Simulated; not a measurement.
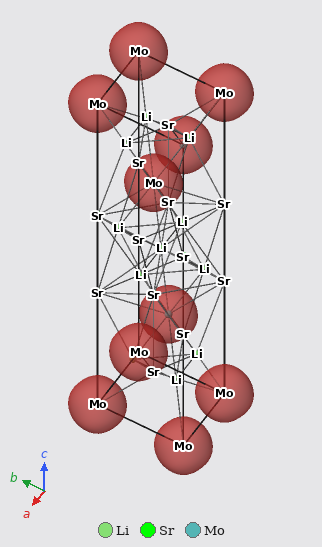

Sr$_{2}$Li$_{3}$Mo. Isosurface of the magnetisation density (up minus down) at +0.08 e/Å³ (red), seen at an oblique angle. Sticks mark near contacts.

Space group R-3m; a structure generated by program, which may or may not match a known phase; spin-polarised.

These are results of an electronic-structure code, DFT PBE, scalar-relativistic, plane waves, PAW, not measurements.

The density is the valence pseudo-density of a PAW calculation; it isn't the true density close to the nuclei.

### Which atoms carry the moments, and with what signs?

The largest spin moments sit on Mo: +2.7 μB (×3) in one cell of 18 atoms: parallel main moments, as they must be, since the calculation's own cell holds one magnetic site. The cell of the calculation (6 atoms) carries 3.0 μB of net spin moment.

Time and hardware: the PBE cell relaxation behind this (6 atoms in its input) needed 5 min of wall time on one thread of Intel Xeon 6975P-C (Granite Rapids), with a peak memory of 1.4 GiB. The host was shared with other jobs. The program was a development build.
